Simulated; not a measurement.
**Band-structure calculation, with input and output: Ti5WC6**

The run: band-structure calculation of Ti5WC6 (P4/mmm, 12 atoms in the cell). Method and program: DFT PBE, scalar-relativistic, plane waves, PAW, no spin polarisation.

The structure was made by a generator, so it may or may not be a known phase. Figures and captions count atoms from 1; the log counts them from 0 in places.

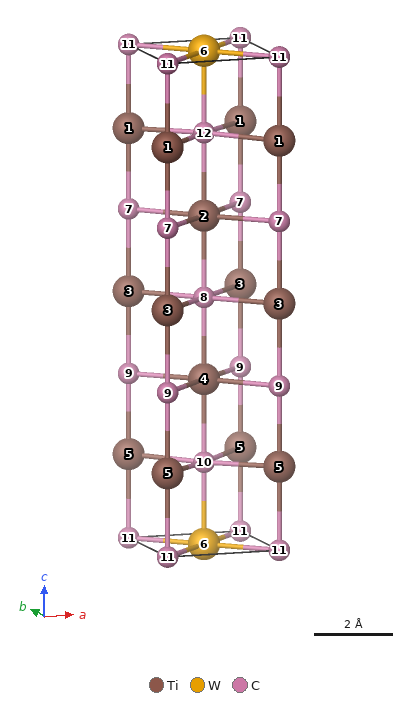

Fig. 1: The input geometry (ball-and-stick view of the cell of the calculation, seen slightly off an axis; atoms are numbered from 1 in the order of the input). An atom can appear more than once, as a periodic image. Near neighbours in the periodic cell (some may lie outside the picture): Ti has 6 C at 2.12 to 2.20 Å; W has 6 C at 2.15 to 2.17 Å; C has 6 Ti at 2.12 to 2.17 Å; C has 5 Ti at 2.17 to 2.19 Å and 1 W at 2.15 Å; C has 2 Ti at 2.20 Å and 4 W at 2.17 Å.

Key numbers:

| quantity | value |
| --- | --- |
| outcome | converged |
| space group (tolerance 0.01 Å) | P4/mmm (123) |
| electrons treated | 98 |
| free energy | −24397.2293 eV |
| Fermi energy | 16.162 eV |
| gap on the k-point mesh | none (metallic) |
| pressure | 0.00 GPa |
| largest force (length of the vector) | under 0.001 eV/Å |
| hardware | 1 thread of Intel Xeon @ 2.50GHz (Skylake/Cascade Lake), 189 GiB of memory available, shared host |
| wall time | 3.8 min |
| peak memory | 1 GiB |

Notes:

Spin–orbit coupling is left out, which matters for W.

The input:
```yaml
crystal:
  lattice:
    - [3.0690642104, 0.0, 0.0]
    - [0.0, 3.0690642104, 0.0]
    - [0.0, 0.0, 12.9884289221]
  atoms:
    - { symbol: Ti, position: [0.0, 0.0, 0.8303965353] }
    - { symbol: Ti, position: [0.5, 0.5, 0.6656255558] }
    - { symbol: Ti, position: [0.0, 0.0, 0.5] }
    - { symbol: Ti, position: [0.5, 0.5, 0.3343744442] }
    - { symbol: Ti, position: [0.0, 0.0, 0.1696034647] }
    - { symbol: W, position: [0.5, 0.5, 0.0] }
    - { symbol: C, position: [0.0, 0.0, 0.6668028966] }
    - { symbol: C, position: [0.5, 0.5, 0.5] }
    - { symbol: C, position: [0.0, 0.0, 0.3331971034] }
    - { symbol: C, position: [0.5, 0.5, 0.1659063914] }
    - { symbol: C, position: [0.0, 0.0, 0.0] }
    - { symbol: C, position: [0.5, 0.5, 0.8340936086] }
basis:
  ecutwfc: 420
kpoints:
  mp_grid: { grid: [12, 12, 4] }
  band_path:
    path:
      - [[0.0, 0.0, 0.0], [0.0, 0.5, 0.0], [0.5, 0.5, 0.0], [0.0, 0.0, 0.0], [0.0, 0.0, 0.5], [0.0, 0.5, 0.5], [0.5, 0.5, 0.5], [0.0, 0.0, 0.5]]
      - [[0.0, 0.5, 0.0], [0.0, 0.5, 0.5]]
      - [[0.5, 0.5, 0.0], [0.5, 0.5, 0.5]]
    npoints: 10
hamiltonian:
  xc: pbe
scf:
  occupations: { method: gaussian, width: 0.1 }
  n_extra_bands: 30
output:
  forces: true
  stress: true
  eigenvalues: true
  populations: true
  dos: { projected: true, de: 0.02, nscf_kmesh: { grid: [15, 15, 5] } }
  bader: false
  write_density: true
  write_potential: true
  elf: true
  volumetric_format: npy
```

Launched with:
```bash
dft run input.yaml --threads 1 --pin off --max-ram 2560MiB --backend cpu --events-out ev --progress --plain --runs-dir out
```

Log:
```
scf.n_extra_bands = 30 over 49 filled bands (N_el = 98.0): the run solves 79 bands
Engine: dft, x86_64-unknown-linux-gnu
Pseudopotentials: kind: paw
Pseudopotential: Ti, paw, valence charge 12, recommended cutoff 420 eV (normal), Ti.paw
Pseudopotential: W, paw, valence charge 14, recommended cutoff 420 eV (normal), W.paw
Pseudopotential: C, paw, valence charge 4, recommended cutoff 420 eV (normal), C.paw
Functional definition: PBE
  parameter kappa = 0.804
  parameter beta = 0.06672455060314922
  exchange = pbe_x(kappa = kappa, mu = beta*pi^2/3)
  correlation = pbe_c(beta = beta)
Crystal: 12 atoms, lattice volume = 122.340 Å³
Basis set: ecut = 420 eV, 2387 PW (Γ), exchange–correlation on 48×48×180 points (8 copies of the dense FFT grid, shifted against one another)
Bands: 79, of which v1, the nominal top of the filled ones, is band 49 counted from 1 (48 counted from 0)
Symmetry: 16 space group operations
Space group: P4/mmm (ITA 123), of the structure as read, at distance tolerance 5.0e-5 Å
k-points: 84 of 576
Non-local potential: Ti, projectors of the file, l = 0: 3, l = 1: 2, l = 2: 3, l = 3: 1
Non-local potential: W, projectors of the file, l = 0: 3, l = 1: 2, l = 2: 2, l = 3: 1
Non-local potential: C, projectors of the file, l = 0: 2, l = 1: 2, l = 2: 1
PAW form: soft (Blöchl's): semilocal exchange-correlation on the pseudo side does not see the compensation charge
PAW one-centre angular grid: Ti, 590 points (default); XC on 64 Gauss nodes
PAW one-centre angular grid: W, 590 points (default); XC on 64 Gauss nodes
PAW one-centre angular grid: C, 110 points (default); XC on 64 Gauss nodes
Initial density: superposition of atomic densities (neutral atoms: chi_scale 0, normalization atom), corrected by the library's trained network
Initial wavefunctions: pseudopotential atomic-orbital guess
Functional: x = pbe(κ = 0.804, μ = 0.2195149727645171), c = pbe(β = 0.06672455060314922)
SCF iter   1: F=—  HF=-24397.265428 eV  |F-HF|=—  |Δ(HF+E_count)|=         —  Δρ=7.23e-3  dr2=7.11e-1  ethr=1.77e-3  ⟨swp⟩=5.0  Hψ=24783  notcnv=0  defer=307
preconditioner: auto → Kerker (q_TF=auto, 2.629 Å⁻¹)  [metal: Δε(μ)=0.022 eV  Ē_g=9.032 eV  σ=0.100 eV  W_gap=0.12  n_scr=38 (ndim 8)  ℏωp=23.7 eV  f_vac=0.000  D(μ)=2.81/eV (n_scr^D=8)]
SCF iter   2: F=—  HF=-24397.247682 eV  |F-HF|=—  |Δ(HF+E_count)|=   1.77e-2  Δρ=4.50e-3  dr2=3.77e-1  ethr=7.25e-4  ⟨swp⟩=1.0  Hψ=7644  notcnv=0  defer=441
SCF iter   3: F=—  HF=-24397.230288 eV  |F-HF|=—  |Δ(HF+E_count)|=   1.74e-2  Δρ=1.12e-3  dr2=1.09e-2  ethr=3.84e-4  ⟨swp⟩=1.9  Hψ=5073  notcnv=0  defer=441
SCF iter   4: F=—  HF=-24397.229400 eV  |F-HF|=—  |Δ(HF+E_count)|=   8.88e-4  Δρ=2.86e-4  dr2=7.49e-4  ethr=1.11e-5  ⟨swp⟩=1.7  Hψ=5585  notcnv=0  defer=459
SCF iter   5: F=—  HF=-24397.229335 eV  |F-HF|=—  |Δ(HF+E_count)|=   6.53e-5  Δρ=8.39e-5  dr2=2.50e-5  ethr=7.65e-7  ⟨swp⟩=1.5  Hψ=4794  notcnv=0  defer=459
SCF iter   6: F=—  HF=-24397.229260 eV  |F-HF|=—  |Δ(HF+E_count)|=   7.53e-5  Δρ=2.18e-5  dr2=9.33e-7  ethr=2.55e-8  ⟨swp⟩=2.0  Hψ=7426  notcnv=0  defer=485
SCF iter   7: F=-24397.229259 eV  HF=-24397.229259 eV  |F-HF|=3.11e-8  |Δ(HF+E_count)|=   5.51e-8  Δρ=4.22e-6  dr2=4.17e-8  ethr=1.02e-10  ⟨swp⟩=14.9  Hψ=42771  notcnv=0
SCF 1 converged in 7 iterations: F = -24397.229259 eV  dr2 = 4.17e-8
  greatest PAW one-centre occupation: 1.000 electrons in one spin orbital (limit 2), on the W atom at site 5 (counted from 0), in its partial waves of l = 0
```

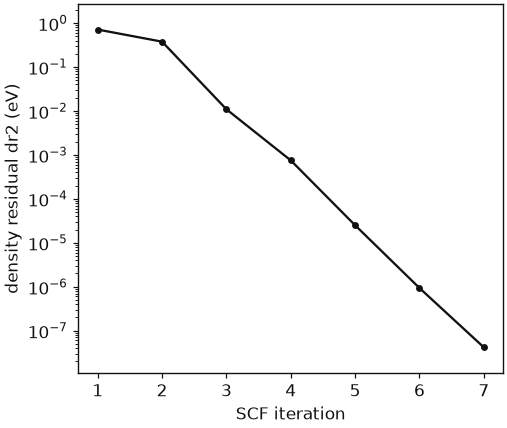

Fig. 2: Convergence of the self-consistent field: density residual dr2 against the SCF iteration. The residual falls at every step.

```
NSCF: frozen V_eff on 93 k-points
NSCF: frozen V_eff on 108 k-points
SCF converged after 7 iterations
Free energy (F): -24397.229259 eV
Harris-Foulkes:  -24397.229259 eV  (|F-HF|=3.11e-8)
Internal energy: -24397.212488 eV  (E = F + TS)
E sigma→0 (E₀):  -24397.220874 eV
Entropy (-TS):   -0.016772 eV (-1.398 meV/atom)
Fermi energy:    16.161550 eV
--- Per-component energies (eV) ---
  E_band       = -621.065571
  E_kinetic    = 2353.326246
  E_local      = -4561.025731  (includes V_loc(G=0)·N_el)
  E_nonlocal   = 185.664186
  E_hartree    = 1814.521122
  E_xc         = -1053.358805
  E_vxc        = -1220.570480  (∫ρ·V_xc dr)
  E_paw        = -14387.538021  (= ΣΔE_a)
  E_vpaw       = -1007.500918  (= ΣTr[D̂ρ^β])
  E_aug_tail   = 0.000692  (compensation charges beyond the density's cutoff)
  E_ewald      = -8748.802176
  E_smearing   = -0.016772  (= −TS)
  E_closure    = 0.000000  (closes the sum)
  Σ components = -24397.229259   (vs F -24397.229259, Δ=0.00e0)
--- Forces (eV/Å), atoms counted from 1 ---
  atom   1  Ti     0.00000000     0.00000000     0.00047672
  atom   2  Ti     0.00000000     0.00000000     0.00010997
  atom   3  Ti    -0.00000000    -0.00000000     0.00000000
  atom   4  Ti     0.00000000     0.00000000    -0.00010997
  atom   5  Ti     0.00000000     0.00000000    -0.00047672
  atom   6  W      0.00000000     0.00000000     0.00000000
  atom   7  C      0.00000000     0.00000000     0.00030580
  atom   8  C      0.00000000    -0.00000000     0.00000000
  atom   9  C      0.00000000     0.00000000    -0.00030580
  atom  10  C      0.00000000     0.00000000    -0.00002450
  atom  11  C      0.00000000     0.00000000     0.00000000
  atom  12  C      0.00000000     0.00000000     0.00002450
  max |Σ_I F_I| component: 5.42e-20 eV/Å
--- Stress (GPa, compression-positive) ---
        0.000472       0.000000       0.000000
        0.000000       0.000472       0.000000
        0.000000       0.000000       0.001826
  P = ⅓ Tr σ = 0.0009 GPa (0.009 kbar)
--- Band table (eV; the first three rows and the last of 84) ---
  k-point 0: bands = ["-59.0459", "-40.8290", "-40.8289", "-40.5545", "-40.5389", "-40.4595", "-23.2558", "-23.2047", "-23.2047", "-17.2027", "-17.1965", "-17.0040", "-17.0040", "-17.0034", "-17.0034", "-16.9397", "-16.8151", "-16.7405", "-16.7405", "-16.7024", "-16.7024", "-16.6415", "-16.6056", "-16.6056", "2.0138", "3.8348", "4.0925", "4.6189", "5.4028", "5.7620", "11.1648", "11.2930", "11.7309", "12.4366", "13.2033", "13.4975", "14.1943", "14.1943", "14.3884", "14.3884", "14.4831", "14.6061", "15.3856", "15.5957", "15.5957", "15.6043", "15.6043", "15.8188", "15.8188", "15.8341", "16.2544", "16.4017", "16.4017", "16.5241", "17.0588", "17.0588", "17.1456", "17.4061", "17.6957", "17.7059", "18.0725", "18.3086", "18.6225", "18.7728", "18.7728", "18.8505", "18.8505", "19.2672", "19.2672", "19.7288", "19.7288", "19.7990", "19.7990", "20.7229", "20.9408", "21.8495", "22.2288", "22.5064", "25.3343"]
  k-point 1: bands = ["-59.0459", "-40.8290", "-40.8289", "-40.5545", "-40.5389", "-40.4595", "-23.2558", "-23.2047", "-23.2047", "-17.2054", "-17.1937", "-17.0041", "-17.0041", "-17.0032", "-17.0032", "-16.9404", "-16.8145", "-16.7405", "-16.7405", "-16.7024", "-16.7024", "-16.6417", "-16.6056", "-16.6056", "2.0161", "3.7724", "4.1430", "4.6847", "5.3184", "5.7858", "11.2173", "11.3313", "11.7309", "12.4028", "12.6982", "14.1932", "14.1932", "14.2019", "14.3873", "14.3873", "14.4237", "14.7126", "15.2776", "15.5668", "15.5668", "15.6999", "15.6999", "15.8084", "15.8084", "15.9178", "16.2072", "16.2357", "16.2357", "16.2544", "16.5013", "17.2701", "17.2701", "17.6516", "17.7680", "18.0382", "18.3092", "18.3292", "18.3977", "18.3977", "18.6181", "19.1333", "19.1333", "19.3187", "19.3187", "19.6951", "19.6951", "19.7742", "19.7742", "20.1547", "21.3716", "21.9540", "22.1139", "22.4455", "25.3610"]
  k-point 2: bands = ["-59.0459", "-40.8290", "-40.8288", "-40.5545", "-40.5389", "-40.4595", "-23.2558", "-23.2047", "-23.2047", "-17.2071", "-17.1917", "-17.0042", "-17.0042", "-17.0031", "-17.0031", "-16.9411", "-16.8139", "-16.7405", "-16.7405", "-16.7024", "-16.7024", "-16.6418", "-16.6056", "-16.6056", "2.0184", "3.7262", "4.1753", "4.7720", "5.2201", "5.8042", "11.2823", "11.3709", "11.7310", "12.3834", "12.4181", "14.1922", "14.1922", "14.3864", "14.3864", "14.3904", "14.8147", "15.0588", "15.1634", "15.2740", "15.5655", "15.5655", "15.7964", "15.7964", "15.8088", "15.8088", "15.9897", "16.0641", "16.0641", "16.2544", "16.4745", "17.5044", "17.5044", "17.6341", "17.8094", "18.0008", "18.1301", "18.1301", "18.3474", "18.6134", "19.0563", "19.2331", "19.2331", "19.4018", "19.4018", "19.5354", "19.6858", "19.6858", "19.7126", "19.7126", "21.7237", "21.8623", "22.1321", "22.3222", "25.3906"]
  k-point 83: bands = ["-59.0175", "-40.7785", "-40.7785", "-40.4936", "-40.4935", "-40.4275", "-23.4945", "-23.4945", "-23.1893", "-17.2319", "-17.2319", "-17.2282", "-17.2282", "-17.1143", "-17.1099", "-16.9799", "-16.9799", "-16.9073", "-16.9073", "-16.7991", "-16.7952", "-16.7840", "-16.7840", "-16.7277", "3.6601", "5.1507", "5.7712", "5.9931", "6.3148", "6.3273", "11.3348", "11.3348", "11.4985", "11.4985", "12.1671", "12.6072", "12.6072", "12.6230", "12.6533", "12.6533", "13.2601", "13.2601", "13.7693", "13.7693", "14.4105", "14.6234", "14.6809", "14.9086", "15.8378", "15.8378", "16.4273", "16.4273", "18.3192", "18.3192", "18.5221", "18.5221", "18.7885", "19.1674", "19.1693", "19.1863", "19.1966", "19.2277", "19.2302", "19.2302", "19.2586", "19.4721", "19.4740", "19.4926", "19.4926", "19.5393", "20.7643", "20.8548", "20.9404", "21.1588", "21.4641", "21.6999", "21.7055", "22.2317", "26.1814"]
--- Löwdin populations: 12 sites ---
  site symbol       q [e]
     0     Ti     11.1893
     1     Ti     11.1584
     2     Ti     11.1576
     3     Ti     11.1584
     4     Ti     11.1893
     5      W     13.0230
     6      C      4.7952
     7      C      4.7978
     8      C      4.7952
     9      C      4.8155
    10      C      4.7888
    11      C      4.8155
  spilling = 0.003223 (of n_electrons = 98.000000)
```

File populations.tsv:
```
# site	symbol	l	j	q
# orbitals = lowdin
# n_electrons = 98.000000
# spilling = 0.003223
0	Ti	0_3S	-	1.882993
0	Ti	0_4S	-	0.497234
0	Ti	1_3P	-	5.984564
0	Ti	2_3D	-	2.824546
1	Ti	0_3S	-	1.878221
1	Ti	0_4S	-	0.501310
1	Ti	1_3P	-	5.984351
1	Ti	2_3D	-	2.794513
2	Ti	0_3S	-	1.878027
2	Ti	0_4S	-	0.502842
2	Ti	1_3P	-	5.983932
2	Ti	2_3D	-	2.792819
3	Ti	0_3S	-	1.878221
3	Ti	0_4S	-	0.501310
3	Ti	1_3P	-	5.984351
3	Ti	2_3D	-	2.794513
4	Ti	0_3S	-	1.882993
4	Ti	0_4S	-	0.497234
4	Ti	1_3P	-	5.984564
4	Ti	2_3D	-	2.824546
5	W	0_5S	-	1.946371
5	W	0_6S	-	0.496757
5	W	1_5P	-	5.984075
5	W	2_5D	-	4.595825
6	C	0_2S	-	1.379609
6	C	1_2P	-	3.415567
7	C	0_2S	-	1.382671
7	C	1_2P	-	3.415111
8	C	0_2S	-	1.379609
8	C	1_2P	-	3.415567
9	C	0_2S	-	1.369448
9	C	1_2P	-	3.446073
10	C	0_2S	-	1.321661
10	C	1_2P	-	3.467159
11	C	0_2S	-	1.369448
11	C	1_2P	-	3.446073
```

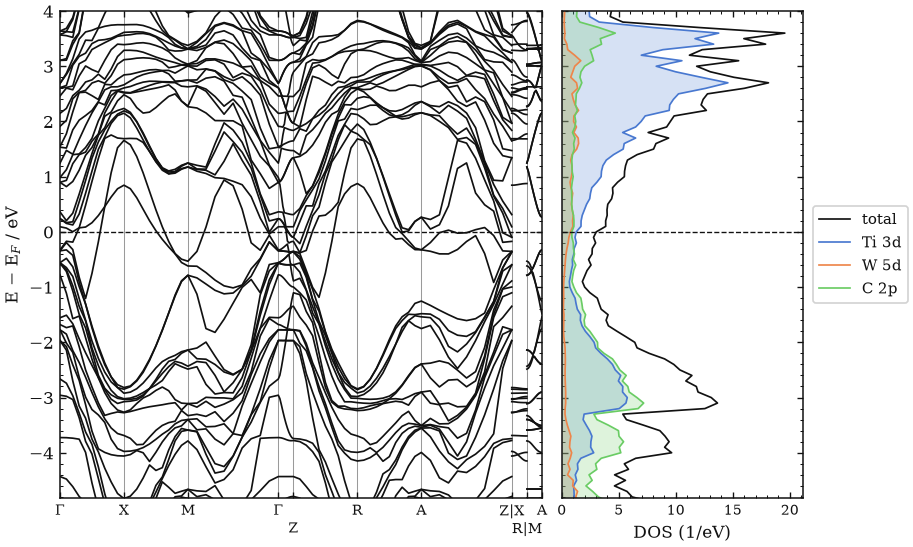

Fig. 3: Band structure along Γ–X–M–Γ–Z–R–A–Z|X–R|M–A and density of states (projected on Löwdin-orthogonalised atomic shells), with energies from the Fermi level. Bands cross the Fermi level: a metal at this level of theory.

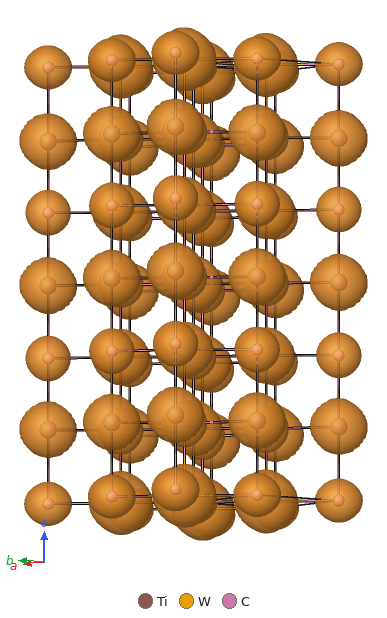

Fig. 4: Isosurface of the valence electron density at 1 e/Å³ (orange), seen at an oblique angle. Sticks mark near contacts. The outline is the cell set on symmetry axes. At this value the density breaks into separate islands; it holds about 60 % of the electrons treated as valence (semicore included). It is pinched off along the Ti–C (2.12 Å), W–C (2.15 Å) and Ti–C (2.17 Å) contacts. On the grid the lowest density along these lines, outside the cores, is 0.55 e/Å³ (Ti–C, 2.12 Å), 0.69 e/Å³ (W–C, 2.15 Å) and 0.51 e/Å³ (Ti–C, 2.17 Å). The fields are those of the smooth PAW valence density.

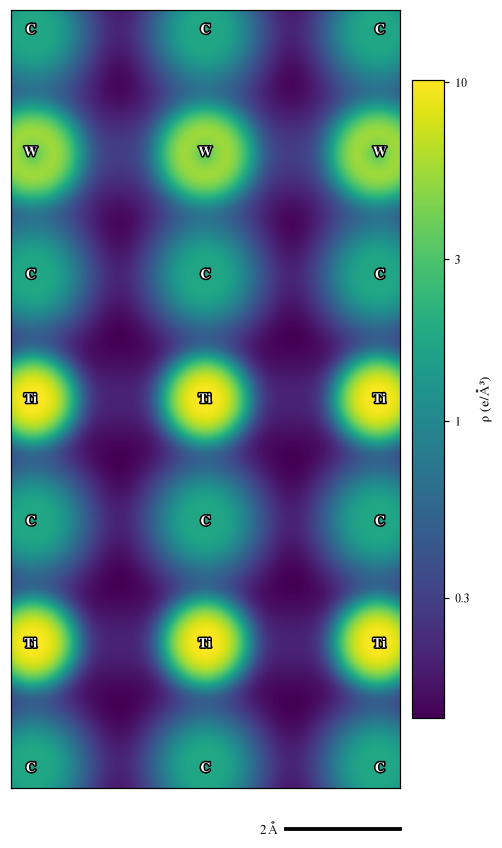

Fig. 5: Valence pseudo-density on the (100) plane of the conventional cell. Ti–C (2.15 Å): ρ is about 0.53 e/Å³ halfway. W–C (2.15 Å): ρ at the midpoint is about 0.71 e/Å³. Ti–C (2.15 Å): ρ at the midpoint is about 0.53 e/Å³. Away from the nuclei the density in this plane falls to 0.13 e/Å³ at its lowest.
